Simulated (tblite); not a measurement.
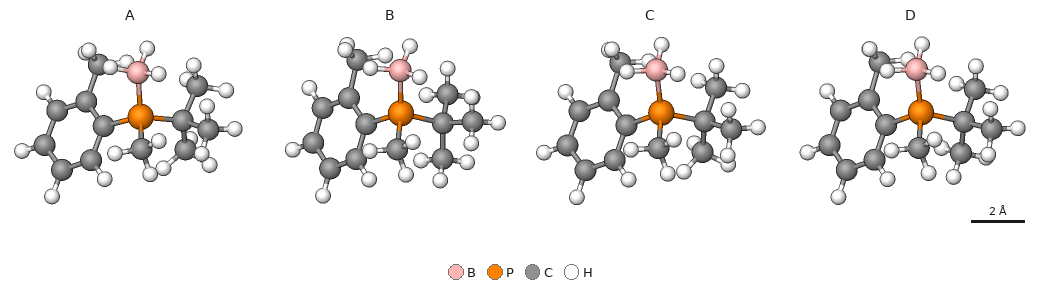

4 geometries from one relaxation of C₁₂H₂₂BP, in shuffled order. A ball-and-stick model, seen at a tilt.

All numbers below come from GFN2-xTB geometry optimisation, gas phase in tblite 0.8.0. 

Question: Put them in the order of the run, from the start to the converged end.

Answer: A, C, D, B. They are steps 0, 40, 63, 172, at +1.341 eV, +0.129 eV, +0.045 eV relative to the last. Over 172 geometry steps the energy falls by 1.341 eV. The atom that moves furthest after the best rigid fit is an H atom (1.52 Å). By element the largest moves are H 1.52 Å, C 0.66 Å, B 0.39 Å, P 0.22 Å. Near-neighbour distances that change, for instance: C–P 1.792 → 1.890 Å, C–P 1.762 → 1.840 Å, B–P 1.893 → 1.941 Å, C–C 1.487 → 1.526 Å. Among the angles between lasting bonds that change: C–P–C 116.2° → 103.4°, B–P–C 113.0° → 122.4°, P–B–H 113.2° → 104.1°. Groups turn about C–C by about 50°, C–P by about 25°.

Time and hardware: the GFN2-xTB geometry optimisation behind this (36 atoms in its input) took 3.1 s of wall time on one thread of Arm Neoverse V1, with a peak memory of 0.19 GiB. The host was shared with other jobs.
